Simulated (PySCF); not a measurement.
## GePH₅: frequency calculation

- system: GePH₅
- method: RKS PBE0-D4/def2-TZVP, density fitting (PySCF 2.14.0)

The geometry comes from this level: PBE0-D4/def2-TZVP.

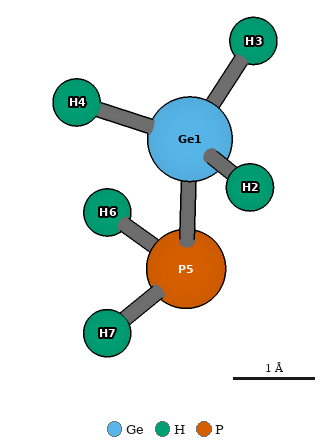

**Figure 1.** The structure (ball-and-stick view, seen at an oblique angle; atoms are numbered from 1 in the order of the input). Sticks mark near contacts. Bond lengths as drawn: Ge–H 1.54 Å, Ge–P 2.32 Å and H–P 1.42 Å.

**Input**
```python
import json, numpy as np
from pyscf import gto, scf, dft, mp, cc
EV, BOHR = 27.211386245988, 0.529177210903
mol = gto.M(atom="""
Ge -0.431584 1.112212 0.098609
H -1.304584 0.460603 -0.985982
H -1.309317 1.442121 1.316266
H 0.174840 2.412600 -0.454158
P 1.169716 -0.432790 0.759830
H 1.947792 0.532499 1.453809
H 1.927212 -0.297070 -0.434466
""", basis="def2-tzvp", charge=0, spin=0, max_memory=8670, verbose=0)
def mean_field(mol, dm=None):
    mf = dft.RKS(mol, xc="pbe0").density_fit()
    mf.conv_tol = 1e-9; mf.grids.level = 4
    mf.kernel(dm0=dm)
    if not mf.converged: mf = mf.newton().run(mf.mo_coeff, mf.mo_occ)
    assert mf.converged
    return mf
def d4(mol):
    from pyscf.dispersion.dftd4 import DFTD4Dispersion
    real = gto.M(atom=[(mol.atom_pure_symbol(i), mol.atom_coord(i)) for i in range(7)], unit='B', charge=mol.charge, spin=None, basis='def2-svp', verbose=0)
    r = DFTD4Dispersion(real, xc="pbe0", atm=True).get_dispersion(grad=True); return r["energy"], r["gradient"]
def energy_and_gradient(mol, dm=None):
    mf = mean_field(mol, dm); e, g = d4(mol)
    return mf, (mf.e_tot + e) * EV, (mf.nuc_grad_method().kernel()[:7] + g) * EV / BOHR
out = {}
from pyscf.hessian import thermo
mf = mean_field(mol); n = mol.natm; h = mf.Hessian().kernel(); x0 = mol.atom_coords()
for i in range(n):
    for a in range(3):
        g = []
        for s in (1, -1):
            x = x0.copy(); x[i, a] += s * 0.005; g.append(d4(mol.set_geom_(x, unit='B', inplace=False))[1])
        h[i, :, a, :] += (g[0] - g[1]) / 0.01
for i in range(n): h[i, i] -= h[i].sum(0)  # translational sum rule: the analytic Hessian lacks the grid's response
w = thermo.harmonic_analysis(mol, h, imaginary_freq=False)['freq_wavenumber']; r = w[w > 0] * 1.239842e-4; T = [298.15, 498.15, 698.15, 898.15]
print("Vibrations: " + " ".join(f"{a:.2f}" for a in w) + f" cm⁻¹, zero-point energy {r.sum() / 2:.6f} eV")
A = [r.sum() / 2 + 8.617333e-5 * t * np.log(1 - np.exp(-r / 8.617333e-5 / t)).sum() for t in T]
out.update(energy=(mf.e_tot + d4(mol)[0]) * EV, converged=True, hessian=(h.transpose(0, 2, 1, 3).reshape(3 * n, -1) * EV / BOHR**2).round(5).tolist(), temperatures=T, free_energy=A)
out['s2'] = mf.spin_square()[0]; out['nelec'] = mol.nelec
print(f"Total energy {out['energy']:.6f} eV, <S^2> {out['s2']:.4f}")
json.dump(out, open("out.json", "w"), default=float)
```

Command:
```bash
OMP_NUM_THREADS=4 python run.py
```

**The program's output**
```
Vibrations: 148.40 368.05 441.97 460.45 704.95 755.16 814.55 880.63 886.01 1094.33 2145.06 2155.04 2159.29 2403.97 2414.16 cm⁻¹, zero-point energy 1.105443 eV
Total energy -65877.975687 eV, <S^2> 0.0000
```

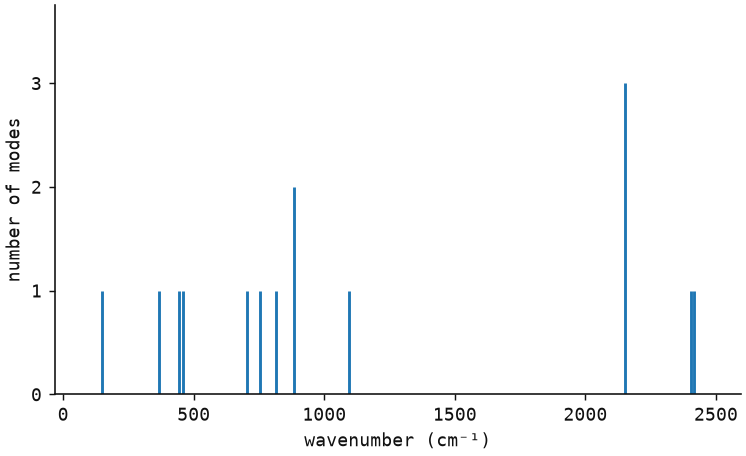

**Figure 2.** Harmonic vibrational wavenumbers from the force constants; neighbouring modes closer than 10 cm⁻¹ are counted in one stick. 15 modes from 148 to 2414 cm⁻¹, none imaginary.

**Key numbers**

```csv
quantity,value
outcome,converged
total energy,−65877.9757 eV
hardware,"4 threads of Arm Neoverse V2, 23 GiB of memory available, shared host"
wall time,76 s (CPU time 4.5 min)
peak memory,1.5 GiB
```
